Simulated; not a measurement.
```xyz
14

Al    0.2001   -0.4182   -0.1609
C     0.3330    1.5988    0.4895
C    -1.4476   -1.2667    0.4299
O     1.7326   -1.1779   -0.0538
H     0.3487    1.1980   -0.9415
O     0.1949    0.4206   -1.8283
H     0.9216    2.4655    0.1681
H     0.8600    1.2493    1.3881
H    -0.6515    1.9602    0.7916
H    -1.5666   -2.2620   -0.0099
H    -2.3262   -0.6790    0.1488
H    -1.4750   -1.3911    1.5171
H     1.8844   -1.9946    0.4156
H     0.9917    0.2969   -2.3542
```

A transition-state structure; geometry: PBE0-D4/def2-TZVP.

The calculation used an electronic-structure code, RKS PBE0-D4/def2-TZVPP.

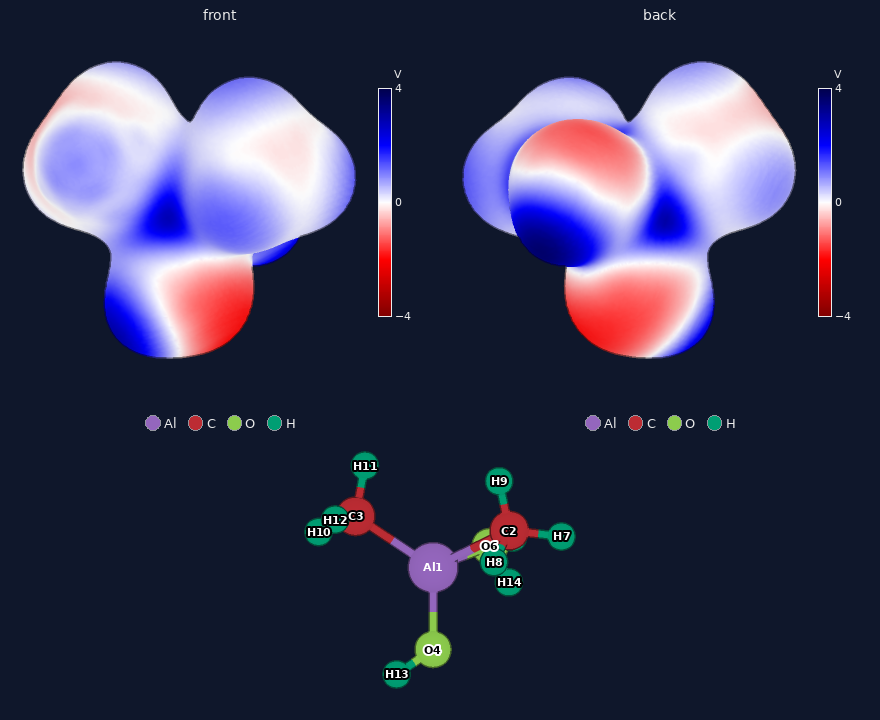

C2H9AlO2. The electrostatic potential painted on the density surface at 0.004 e/bohr³, seen from the front and from behind; the colour scale runs from red (negative) to blue (positive). The bare structure is drawn below in the same view.

### Which sites attract a positive test charge, and which a negative one?

A positive charge is drawn to the negative regions and a negative charge to the positive ones. The most negative region (about −1.9 V) lies over O4, the most positive (about +3.4 V) over H14. O4 is a likely acceptor of a hydrogen bond.

Run time: the PBE0-D4/def2-TZVPP run behind this (14 atoms in its input) took 6.5 s of wall time on 8 threads of Intel Xeon at 2.5 GHz. Command: `dft run in.yaml --threads 8 --pin off --events-out ev --progress --plain --max-ram 19148MiB`. The host was shared with other jobs. The program was a development build.
